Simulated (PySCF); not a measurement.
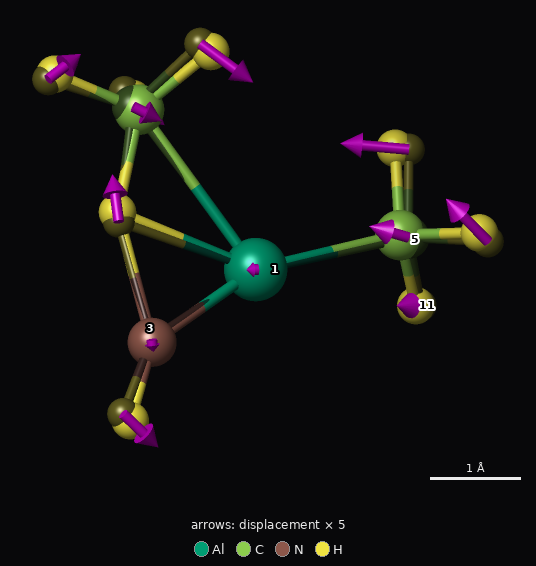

A relaxation of C$_{2}$H$_{8}$AlN (coarse preliminary run). The starting structure is drawn faded, the final one solid; purple arrows show the displacements, 5 times their true length. The two geometries are superimposed by the best rigid fit.

The picture is a ball-and-stick view, seen at a tilt.

The reaction that was planned forms C2–H4 and breaks Al1–C2, N3–H4 (atoms numbered from 1 in input order).

Level of theory: RKS PBE0-D4/def2-SVP, partitioned rational-function steps on a Bofill-updated Hessian (PySCF 2.14.0). 

Q: What did the optimiser do to the structure, and how much energy did it gain?

A: Over 5 geometry steps the energy falls by 0.023 eV. An H atom moves most after the best rigid fit: 0.15 Å. By element the largest moves are H 0.15 Å, C 0.10 Å, N 0.03 Å, Al 0.03 Å. Some distances before and after: H–N 1.394 → 1.531 Å, C–H 1.407 → 1.286 Å, Al–C 2.288 → 2.208 Å, Al–C 2.008 → 1.948 Å. Bond angles that change, for instance: N–Al–H 47.2° → 52.2°, H–Al–C 150.9° → 146.1°, Al–N–H 149.5° → 145.4°. The run took 94 s on 4 threads of Intel Xeon @ 2.50GHz (shared host).
